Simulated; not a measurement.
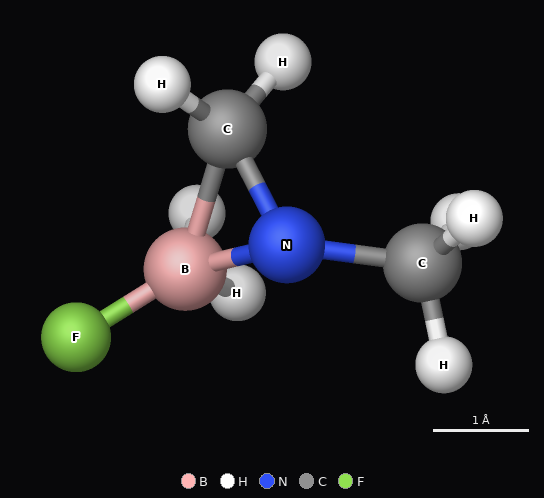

*The structure as given in the input (ball-and-stick view, seen at a tilt).*

## Run report: C$_{2}$H$_{7}$BFN, molecular dynamics (part 1 of 3)

The run: molecular dynamics of C$_{2}$H$_{7}$BFN. Method and program: UKS B3LYP-D4/6-31G*.

It belongs to a series of runs on one base structure; here: dynamics from the highest image of the converged band.

The input:
```yaml
crystal:
  periodic: [false, false, false]
  atoms:
    - { symbol: B, position_ang: [-0.606753, -0.135219, -1.037934] }
    - { symbol: H, position_ang: [-0.398635, -1.437516, -0.854763] }
    - { symbol: "N", position_ang: [-0.375204, 0.547184, 0.227094] }
    - { symbol: C, position_ang: [-0.180686, -0.036789, 1.540612] }
    - { symbol: C, position_ang: [0.735451, 0.709678, -0.665666] }
    - { symbol: H, position_ang: [0.283841, -1.051881, -1.369686] }
    - { symbol: F, position_ang: [-1.575349, 0.04283, -1.976517] }
    - { symbol: H, position_ang: [0.165531, 0.730669, 2.243426] }
    - { symbol: H, position_ang: [-1.133147, -0.434371, 1.904993] }
    - { symbol: H, position_ang: [0.562908, -0.853652, 1.547295] }
    - { symbol: H, position_ang: [0.832042, 1.677471, -1.157612] }
    - { symbol: H, position_ang: [1.6902, 0.241493, -0.401341] }
magnetization:
  spin_polarized: true
basis:
  gaussian: { orbitals: "6-31G*" }
hamiltonian:
  xc: b3lyp
  dispersion: d4
md:
  timestep: 0.5
  n_steps: 200
  ensemble: nve
  temperature: 100.0
  initial_velocities: maxwell_boltzmann
  seed: 3715
```

Command:
```bash
dft run input.yaml --threads 2 --pin off --max-ram 3072MiB --backend cpu --events-out ev --progress --plain --runs-dir out
```

The program's output:
```
Engine: dft, x86_64-unknown-linux-gnu
Functional definition: B3LYP
  parameter a0 = 0.2
  parameter ax = 0.72
  parameter ac = 0.81
  exchange = (1 - a0 - ax)*slater_x + ax*b88_x + a0*exact_x
  correlation = (1 - ac)*vwn_rpa_c + ac*lyp_c
1029 factors; integrals over basis functions are off by at most 4.2e-4 eV
mean field evaluation 1: about -7062.8229 eV, gradient 4.1e1 eV
mean field evaluation 2: about -7048.4814 eV, gradient 6.7e1 eV
mean field evaluation 4: about -7070.2538 eV, gradient 4.0e0 eV
mean field evaluation 8: about -7070.3284 eV, gradient 5.0e-2 eV
mean field evaluation 16: about -7070.3284 eV, gradient 5.8e-5 eV
mean field -7070.32840675 eV, -259.8297765074 hartree, gradient 5.8e-5 eV, S^2 0.000000; 0 other end points of the search recorded, 0 dependent functions left out
the calculation of the forces begins
reference -7070.32860127 eV, -259.8297836559 hartree; 20, 20 occupied and 69, 69 virtual orbitals, 1029 factors
md step     0: t =     0.00 fs  T =   100.0 K  F+E_penalty+E_count = -7070.64877929 eV  E_kin = 0.129260 eV  conserved = -7070.51951929 eV  (28 SCF iters)
these checks for a lower state are left out or cut short: starts, cluster_reference, orbital_swaps, neighbouring_geometries, increment
1029 factors; integrals over basis functions are off by at most 4.2e-4 eV
mean field -7070.32587958 eV, -259.8296836354 hartree, gradient 1.3e-5 eV, S^2 0.000000; 0 other end points of the search recorded, 0 dependent functions left out
the calculation of the forces begins
reference -7070.32607422 eV, -259.8296907885 hartree; 20, 20 occupied and 69, 69 virtual orbitals, 1029 factors
md step     1: t =     0.50 fs  T =    98.1 K  F+E_penalty+E_count = -7070.64623689 eV  E_kin = 0.126746 eV  conserved = -7070.51949073 eV  (26 SCF iters)
[... from here on the SCF iterations and repeated set-up lines of each step are left out, up to the last step ...]
md step     2: t =     1.00 fs  T =    92.6 K  F+E_penalty+E_count = -7070.63905577 eV  E_kin = 0.119644 eV  conserved = -7070.51941174 eV  (26 SCF iters)
md step     3: t =     1.50 fs  T =    84.5 K  F+E_penalty+E_count = -7070.62847997 eV  E_kin = 0.109177 eV  conserved = -7070.51930263 eV  (26 SCF iters)
md step     4: t =     2.00 fs  T =    75.1 K  F+E_penalty+E_count = -7070.61622641 eV  E_kin = 0.097036 eV  conserved = -7070.51919072 eV  (26 SCF iters)
md step     5: t =     2.50 fs  T =    65.7 K  F+E_penalty+E_count = -7070.60405758 eV  E_kin = 0.084956 eV  conserved = -7070.51910208 eV  (26 SCF iters)
md step     6: t =     3.00 fs  T =    57.5 K  F+E_penalty+E_count = -7070.59337286 eV  E_kin = 0.074319 eV  conserved = -7070.51905400 eV  (26 SCF iters)
md step     7: t =     3.50 fs  T =    51.0 K  F+E_penalty+E_count = -7070.58493539 eV  E_kin = 0.065885 eV  conserved = -7070.51905050 eV  (26 SCF iters)
md step     8: t =     4.00 fs  T =    46.2 K  F+E_penalty+E_count = -7070.57880718 eV  E_kin = 0.059725 eV  conserved = -7070.51908215 eV  (27 SCF iters)
md step     9: t =     4.50 fs  T =    42.8 K  F+E_penalty+E_count = -7070.57449651 eV  E_kin = 0.055367 eV  conserved = -7070.51912999 eV  (26 SCF iters)
md step    10: t =     5.00 fs  T =    40.3 K  F+E_penalty+E_count = -7070.57125593 eV  E_kin = 0.052084 eV  conserved = -7070.51917211 eV  (27 SCF iters)
md step    11: t =     5.50 fs  T =    38.1 K  F+E_penalty+E_count = -7070.56842648 eV  E_kin = 0.049236 eV  conserved = -7070.51919081 eV  (26 SCF iters)
md step    12: t =     6.00 fs  T =    36.0 K  F+E_penalty+E_count = -7070.56571664 eV  E_kin = 0.046539 eV  conserved = -7070.51917812 eV  (26 SCF iters)
md step    13: t =     6.50 fs  T =    34.2 K  F+E_penalty+E_count = -7070.56332819 eV  E_kin = 0.044190 eV  conserved = -7070.51913829 eV  (26 SCF iters)
md step    14: t =     7.00 fs  T =    33.1 K  F+E_penalty+E_count = -7070.56188898 eV  E_kin = 0.042802 eV  conserved = -7070.51908657 eV  (27 SCF iters)
md step    15: t =     7.50 fs  T =    33.4 K  F+E_penalty+E_count = -7070.56221397 eV  E_kin = 0.043170 eV  conserved = -7070.51904390 eV  (26 SCF iters)
md step    16: t =     8.00 fs  T =    35.5 K  F+E_penalty+E_count = -7070.56497897 eV  E_kin = 0.045950 eV  conserved = -7070.51902873 eV  (27 SCF iters)
md step    17: t =     8.50 fs  T =    39.8 K  F+E_penalty+E_count = -7070.57043270 eV  E_kin = 0.051383 eV  conserved = -7070.51904945 eV  (27 SCF iters)
md step    18: t =     9.00 fs  T =    45.8 K  F+E_penalty+E_count = -7070.57826558 eV  E_kin = 0.059165 eV  conserved = -7070.51910051 eV  (26 SCF iters)
md step    19: t =     9.50 fs  T =    53.0 K  F+E_penalty+E_count = -7070.58769377 eV  E_kin = 0.068529 eV  conserved = -7070.51916437 eV  (26 SCF iters)
md step    20: t =    10.00 fs  T =    60.7 K  F+E_penalty+E_count = -7070.59772853 eV  E_kin = 0.078510 eV  conserved = -7070.51921863 eV  (26 SCF iters)
md step    21: t =    10.50 fs  T =    68.3 K  F+E_penalty+E_count = -7070.60752541 eV  E_kin = 0.088281 eV  conserved = -7070.51924410 eV  (29 SCF iters)
md step    22: t =    11.00 fs  T =    75.4 K  F+E_penalty+E_count = -7070.61668501 eV  E_kin = 0.097454 eV  conserved = -7070.51923142 eV  (27 SCF iters)
md step    23: t =    11.50 fs  T =    82.2 K  F+E_penalty+E_count = -7070.62540241 eV  E_kin = 0.106219 eV  conserved = -7070.51918327 eV  (27 SCF iters)
md step    24: t =    12.00 fs  T =    89.2 K  F+E_penalty+E_count = -7070.63442501 eV  E_kin = 0.115311 eV  conserved = -7070.51911363 eV  (26 SCF iters)
md step    25: t =    12.50 fs  T =    97.3 K  F+E_penalty+E_count = -7070.64483799 eV  E_kin = 0.125795 eV  conserved = -7070.51904252 eV  (27 SCF iters)
md step    26: t =    13.00 fs  T =   107.4 K  F+E_penalty+E_count = -7070.65775120 eV  E_kin = 0.138761 eV  conserved = -7070.51899024 eV  (27 SCF iters)
md step    27: t =    13.50 fs  T =   119.9 K  F+E_penalty+E_count = -7070.67398382 eV  E_kin = 0.155013 eV  conserved = -7070.51897078 eV  (30 SCF iters)
md step    28: t =    14.00 fs  T =   135.3 K  F+E_penalty+E_count = -7070.69384742 eV  E_kin = 0.174860 eV  conserved = -7070.51898704 eV  (30 SCF iters)
md step    29: t =    14.50 fs  T =   153.2 K  F+E_penalty+E_count = -7070.71710190 eV  E_kin = 0.198072 eV  conserved = -7070.51902970 eV  (30 SCF iters, 3 dispersion substeps)
md step    30: t =    15.00 fs  T =   173.3 K  F+E_penalty+E_count = -7070.74310672 eV  E_kin = 0.224028 eV  conserved = -7070.51907909 eV  (30 SCF iters, 3 dispersion substeps)
md step    31: t =    15.50 fs  T =   195.0 K  F+E_penalty+E_count = -7070.77113168 eV  E_kin = 0.252020 eV  conserved = -7070.51911133 eV  (30 SCF iters, 3 dispersion substeps)
md step    32: t =    16.00 fs  T =   217.9 K  F+E_penalty+E_count = -7070.80073491 eV  E_kin = 0.281629 eV  conserved = -7070.51910600 eV  (28 SCF iters, 3 dispersion substeps)
md step    33: t =    16.50 fs  T =   242.2 K  F+E_penalty+E_count = -7070.83208965 eV  E_kin = 0.313037 eV  conserved = -7070.51905286 eV  (28 SCF iters, 3 dispersion substeps)
md step    34: t =    17.00 fs  T =   268.6 K  F+E_penalty+E_count = -7070.86614950 eV  E_kin = 0.347193 eV  conserved = -7070.51895635 eV  (28 SCF iters, 3 dispersion substeps)
md step    35: t =    17.50 fs  T =   298.4 K  F+E_penalty+E_count = -7070.90458241 eV  E_kin = 0.385746 eV  conserved = -7070.51883607 eV  (29 SCF iters, 3 dispersion substeps)
md step    36: t =    18.00 fs  T =   333.2 K  F+E_penalty+E_count = -7070.94946835 eV  E_kin = 0.430747 eV  conserved = -7070.51872163 eV  (28 SCF iters, 3 dispersion substeps)
md step    37: t =    18.50 fs  T =   374.6 K  F+E_penalty+E_count = -7071.00283522 eV  E_kin = 0.484190 eV  conserved = -7070.51864552 eV  (27 SCF iters, 3 dispersion substeps)
md step    38: t =    19.00 fs  T =   423.6 K  F+E_penalty+E_count = -7071.06616173 eV  E_kin = 0.547529 eV  conserved = -7070.51863277 eV  (27 SCF iters, 3 dispersion substeps)
md step    39: t =    19.50 fs  T =   480.7 K  F+E_penalty+E_count = -7071.13999569 eV  E_kin = 0.621301 eV  conserved = -7070.51869516 eV  (28 SCF iters, 3 dispersion substeps)
md step    40: t =    20.00 fs  T =   545.4 K  F+E_penalty+E_count = -7071.22377640 eV  E_kin = 0.704944 eV  conserved = -7070.51883229 eV  (27 SCF iters, 3 dispersion substeps)
md step    41: t =    20.50 fs  T =   616.4 K  F+E_penalty+E_count = -7071.31585126 eV  E_kin = 0.796815 eV  conserved = -7070.51903652 eV  (28 SCF iters, 3 dispersion substeps)
md step    42: t =    21.00 fs  T =   691.9 K  F+E_penalty+E_count = -7071.41360910 eV  E_kin = 0.894311 eV  conserved = -7070.51929802 eV  (29 SCF iters, 3 dispersion substeps)
md step    43: t =    21.50 fs  T =   769.0 K  F+E_penalty+E_count = -7071.51364979 eV  E_kin = 0.994038 eV  conserved = -7070.51961167 eV  (27 SCF iters, 3 dispersion substeps)
md step    44: t =    22.00 fs  T =   844.7 K  F+E_penalty+E_count = -7071.61190367 eV  E_kin = 1.091920 eV  conserved = -7070.51998323 eV  (27 SCF iters, 3 dispersion substeps)
md step    45: t =    22.50 fs  T =   915.3 K  F+E_penalty+E_count = -7071.70360635 eV  E_kin = 1.183175 eV  conserved = -7070.52043147 eV  (26 SCF iters, 3 dispersion substeps)
md step    46: t =    23.00 fs  T =   976.4 K  F+E_penalty+E_count = -7071.78311297 eV  E_kin = 1.262140 eV  conserved = -7070.52097290 eV  (26 SCF iters, 3 dispersion substeps)
md step    47: t =    23.50 fs  T =  1022.9 K  F+E_penalty+E_count = -7071.84377139 eV  E_kin = 1.322174 eV  conserved = -7070.52159700 eV  (26 SCF iters, 3 dispersion substeps)
md step    48: t =    24.00 fs  T =  1049.1 K  F+E_penalty+E_count = -7071.87828538 eV  E_kin = 1.356043 eV  conserved = -7070.52224246 eV  (26 SCF iters, 3 dispersion substeps)
md step    49: t =    24.50 fs  T =  1049.7 K  F+E_penalty+E_count = -7071.87959417 eV  E_kin = 1.356819 eV  conserved = -7070.52277469 eV  (26 SCF iters, 3 dispersion substeps)
md step    50: t =    25.00 fs  T =  1020.3 K  F+E_penalty+E_count = -7071.84166403 eV  E_kin = 1.318782 eV  conserved = -7070.52288190 eV  (26 SCF iters, 3 dispersion substeps)
md step    51: t =    25.50 fs  T =   961.8 K  F+E_penalty+E_count = -7071.76540025 eV  E_kin = 1.243190 eV  conserved = -7070.52220996 eV  (26 SCF iters, 3 dispersion substeps)
md step    52: t =    26.00 fs  T =   884.8 K  F+E_penalty+E_count = -7071.66438125 eV  E_kin = 1.143746 eV  conserved = -7070.52063530 eV  (27 SCF iters, 3 dispersion substeps)
md step    53: t =    26.50 fs  T =   809.3 K  F+E_penalty+E_count = -7071.56469674 eV  E_kin = 1.046122 eV  conserved = -7070.51857507 eV  (27 SCF iters, 3 dispersion substeps)
md step    54: t =    27.00 fs  T =   759.1 K  F+E_penalty+E_count = -7071.49829611 eV  E_kin = 0.981276 eV  conserved = -7070.51702044 eV  (27 SCF iters, 3 dispersion substeps)
md step    55: t =    27.50 fs  T =   751.9 K  F+E_penalty+E_count = -7071.48874443 eV  E_kin = 0.971901 eV  conserved = -7070.51684374 eV  (27 SCF iters, 3 dispersion substeps)
md step    56: t =    28.00 fs  T =   789.8 K  F+E_penalty+E_count = -7071.53890444 eV  E_kin = 1.020909 eV  conserved = -7070.51799520 eV  (27 SCF iters, 3 dispersion substeps)
md step    57: t =    28.50 fs  T =   860.2 K  F+E_penalty+E_count = -7071.63148905 eV  E_kin = 1.111881 eV  conserved = -7070.51960845 eV  (26 SCF iters, 3 dispersion substeps)
md step    58: t =    29.00 fs  T =   944.2 K  F+E_penalty+E_count = -7071.74130056 eV  E_kin = 1.220461 eV  conserved = -7070.52083923 eV  (27 SCF iters, 3 dispersion substeps)
md step    59: t =    29.50 fs  T =  1026.2 K  F+E_penalty+E_count = -7071.84784891 eV  E_kin = 1.326456 eV  conserved = -7070.52139332 eV  (28 SCF iters, 3 dispersion substeps)
md step    60: t =    30.00 fs  T =  1097.9 K  F+E_penalty+E_count = -7071.94050655 eV  E_kin = 1.419090 eV  conserved = -7070.52141613 eV  (28 SCF iters, 3 dispersion substeps)
md step    61: t =    30.50 fs  T =  1157.3 K  F+E_penalty+E_count = -7072.01705770 eV  E_kin = 1.495888 eV  conserved = -7070.52116998 eV  (28 SCF iters, 3 dispersion substeps)
md step    62: t =    31.00 fs  T =  1206.2 K  F+E_penalty+E_count = -7072.08002737 eV  E_kin = 1.559179 eV  conserved = -7070.52084869 eV  (29 SCF iters, 3 dispersion substeps)
md step    63: t =    31.50 fs  T =  1248.0 K  F+E_penalty+E_count = -7072.13368971 eV  E_kin = 1.613144 eV  conserved = -7070.52054611 eV  (29 SCF iters, 3 dispersion substeps)
md step    64: t =    32.00 fs  T =  1285.9 K  F+E_penalty+E_count = -7072.18245260 eV  E_kin = 1.662162 eV  conserved = -7070.52029083 eV  (28 SCF iters, 3 dispersion substeps)
md step    65: t =    32.50 fs  T =  1323.0 K  F+E_penalty+E_count = -7072.23024022 eV  E_kin = 1.710155 eV  conserved = -7070.52008537 eV  (27 SCF iters, 3 dispersion substeps)
md step    66: t =    33.00 fs  T =  1361.9 K  F+E_penalty+E_count = -7072.28032943 eV  E_kin = 1.760398 eV  conserved = -7070.51993138 eV  (27 SCF iters, 3 dispersion substeps)
md step    67: t =    33.50 fs  T =  1404.5 K  F+E_penalty+E_count = -7072.33524469 eV  E_kin = 1.815400 eV  conserved = -7070.51984503 eV  (28 SCF iters, 3 dispersion substeps)
md step    68: t =    34.00 fs  T =  1451.8 K  F+E_penalty+E_count = -7072.39646360 eV  E_kin = 1.876597 eV  conserved = -7070.51986627 eV  (28 SCF iters, 3 dispersion substeps)
md step    69: t =    34.50 fs  T =  1503.7 K  F+E_penalty+E_count = -7072.46379208 eV  E_kin = 1.943733 eV  conserved = -7070.52005919 eV  (28 SCF iters, 3 dispersion substeps)
md step    70: t =    35.00 fs  T =  1558.0 K  F+E_penalty+E_count = -7072.53439415 eV  E_kin = 2.013889 eV  conserved = -7070.52050521 eV  (28 SCF iters, 3 dispersion substeps)
md step    71: t =    35.50 fs  T =  1609.4 K  F+E_penalty+E_count = -7072.60162789 eV  E_kin = 2.080351 eV  conserved = -7070.52127719 eV  (28 SCF iters, 3 dispersion substeps)
md step    72: t =    36.00 fs  T =  1649.2 K  F+E_penalty+E_count = -7072.65414166 eV  E_kin = 2.131765 eV  conserved = -7070.52237618 eV  (28 SCF iters, 3 dispersion substeps)
md step    73: t =    36.50 fs  T =  1665.3 K  F+E_penalty+E_count = -7072.67620949 eV  E_kin = 2.152587 eV  conserved = -7070.52362246 eV  (27 SCF iters, 3 dispersion substeps)
md step    74: t =    37.00 fs  T =  1645.1 K  F+E_penalty+E_count = -7072.65093554 eV  E_kin = 2.126413 eV  conserved = -7070.52452304 eV  (28 SCF iters, 3 dispersion substeps)
md step    75: t =    37.50 fs  T =  1581.1 K  F+E_penalty+E_count = -7072.56803287 eV  E_kin = 2.043749 eV  conserved = -7070.52428425 eV  (28 SCF iters, 3 dispersion substeps)
md step    76: t =    38.00 fs  T =  1480.0 K  F+E_penalty+E_count = -7072.43532621 eV  E_kin = 1.913023 eV  conserved = -7070.52230301 eV  (28 SCF iters, 3 dispersion substeps)
md step    77: t =    38.50 fs  T =  1367.1 K  F+E_penalty+E_count = -7072.28620518 eV  E_kin = 1.767060 eV  conserved = -7070.51914559 eV  (27 SCF iters, 3 dispersion substeps)
md step    78: t =    39.00 fs  T =  1278.6 K  F+E_penalty+E_count = -7072.16955885 eV  E_kin = 1.652708 eV  conserved = -7070.51685118 eV  (29 SCF iters, 3 dispersion substeps)
md step    79: t =    39.50 fs  T =  1239.9 K  F+E_penalty+E_count = -7072.11985295 eV  E_kin = 1.602658 eV  conserved = -7070.51719501 eV  (29 SCF iters, 3 dispersion substeps)
md step    80: t =    40.00 fs  T =  1247.5 K  F+E_penalty+E_count = -7072.13218093 eV  E_kin = 1.612559 eV  conserved = -7070.51962183 eV  (29 SCF iters, 3 dispersion substeps)
md step    81: t =    40.50 fs  T =  1274.8 K  F+E_penalty+E_count = -7072.16982494 eV  E_kin = 1.647829 eV  conserved = -7070.52199576 eV  (29 SCF iters, 3 dispersion substeps)
md step    82: t =    41.00 fs  T =  1293.3 K  F+E_penalty+E_count = -7072.19465658 eV  E_kin = 1.671730 eV  conserved = -7070.52292656 eV  (29 SCF iters, 3 dispersion substeps)
md step    83: t =    41.50 fs  T =  1289.1 K  F+E_penalty+E_count = -7072.18871925 eV  E_kin = 1.666229 eV  conserved = -7070.52249049 eV  (29 SCF iters, 3 dispersion substeps)
md step    84: t =    42.00 fs  T =  1263.8 K  F+E_penalty+E_count = -7072.15502951 eV  E_kin = 1.633611 eV  conserved = -7070.52141819 eV  (29 SCF iters, 3 dispersion substeps)
md step    85: t =    42.50 fs  T =  1228.0 K  F+E_penalty+E_count = -7072.10762625 eV  E_kin = 1.587303 eV  conserved = -7070.52032317 eV  (29 SCF iters, 3 dispersion substeps)
md step    86: t =    43.00 fs  T =  1193.5 K  F+E_penalty+E_count = -7072.06222811 eV  E_kin = 1.542737 eV  conserved = -7070.51949078 eV  (29 SCF iters, 3 dispersion substeps)
md step    87: t =    43.50 fs  T =  1170.0 K  F+E_penalty+E_count = -7072.03137496 eV  E_kin = 1.512401 eV  conserved = -7070.51897383 eV  (29 SCF iters, 3 dispersion substeps)
md step    88: t =    44.00 fs  T =  1163.9 K  F+E_penalty+E_count = -7072.02313729 eV  E_kin = 1.504408 eV  conserved = -7070.51872892 eV  (29 SCF iters, 3 dispersion substeps)
md step    89: t =    44.50 fs  T =  1178.1 K  F+E_penalty+E_count = -7072.04148900 eV  E_kin = 1.522784 eV  conserved = -7070.51870522 eV  (29 SCF iters, 3 dispersion substeps)
md step    90: t =    45.00 fs  T =  1213.1 K  F+E_penalty+E_count = -7072.08697586 eV  E_kin = 1.568095 eV  conserved = -7070.51888136 eV  (27 SCF iters, 3 dispersion substeps)
md step    91: t =    45.50 fs  T =  1267.0 K  F+E_penalty+E_count = -7072.15703072 eV  E_kin = 1.637762 eV  conserved = -7070.51926850 eV  (28 SCF iters, 3 dispersion substeps)
md step    92: t =    46.00 fs  T =  1335.2 K  F+E_penalty+E_count = -7072.24583201 eV  E_kin = 1.725941 eV  conserved = -7070.51989138 eV  (28 SCF iters, 3 dispersion substeps)
md step    93: t =    46.50 fs  T =  1410.5 K  F+E_penalty+E_count = -7072.34398642 eV  E_kin = 1.823233 eV  conserved = -7070.52075310 eV  (28 SCF iters, 3 dispersion substeps)
md step    94: t =    47.00 fs  T =  1482.9 K  F+E_penalty+E_count = -7072.43859304 eV  E_kin = 1.916806 eV  conserved = -7070.52178714 eV  (27 SCF iters, 3 dispersion substeps)
md step    95: t =    47.50 fs  T =  1540.8 K  F+E_penalty+E_count = -7072.51443942 eV  E_kin = 1.991639 eV  conserved = -7070.52280018 eV  (28 SCF iters, 3 dispersion substeps)
md step    96: t =    48.00 fs  T =  1573.3 K  F+E_penalty+E_count = -7072.55712855 eV  E_kin = 2.033687 eV  conserved = -7070.52344165 eV  (28 SCF iters, 3 dispersion substeps)
md step    97: t =    48.50 fs  T =  1574.5 K  F+E_penalty+E_count = -7072.55844089 eV  E_kin = 2.035160 eV  conserved = -7070.52328128 eV  (28 SCF iters, 3 dispersion substeps)
md step    98: t =    49.00 fs  T =  1547.6 K  F+E_penalty+E_count = -7072.52255209 eV  E_kin = 2.000467 eV  conserved = -7070.52208514 eV  (28 SCF iters, 3 dispersion substeps)
md step    99: t =    49.50 fs  T =  1507.6 K  F+E_penalty+E_count = -7072.46896467 eV  E_kin = 1.948771 eV  conserved = -7070.52019354 eV  (28 SCF iters, 3 dispersion substeps)
md step   100: t =    50.00 fs  T =  1476.4 K  F+E_penalty+E_count = -7072.42698652 eV  E_kin = 1.908432 eV  conserved = -7070.51855485 eV  (28 SCF iters, 3 dispersion substeps)
md step   101: t =    50.50 fs  T =  1472.8 K  F+E_penalty+E_count = -7072.42178375 eV  E_kin = 1.903716 eV  conserved = -7070.51806800 eV  (28 SCF iters, 3 dispersion substeps)
md step   102: t =    51.00 fs  T =  1502.9 K  F+E_penalty+E_count = -7072.46139484 eV  E_kin = 1.942602 eV  conserved = -7070.51879261 eV  (27 SCF iters, 3 dispersion substeps)
md step   103: t =    51.50 fs  T =  1559.3 K  F+E_penalty+E_count = -7072.53553346 eV  E_kin = 2.015523 eV  conserved = -7070.52001005 eV  (27 SCF iters, 3 dispersion substeps)
md step   104: t =    52.00 fs  T =  1628.2 K  F+E_penalty+E_count = -7072.62562424 eV  E_kin = 2.104636 eV  conserved = -7070.52098781 eV  (28 SCF iters, 3 dispersion substeps)
```

Time and hardware: the B3LYP-D4/6-31G* dynamics run behind this (12 atoms in its input) took 3.6 min of wall time on 2 threads of AMD EPYC 9R45 (Zen 5), with a peak memory of 0.26 GiB. The host was shared with other jobs. The program was a development build.
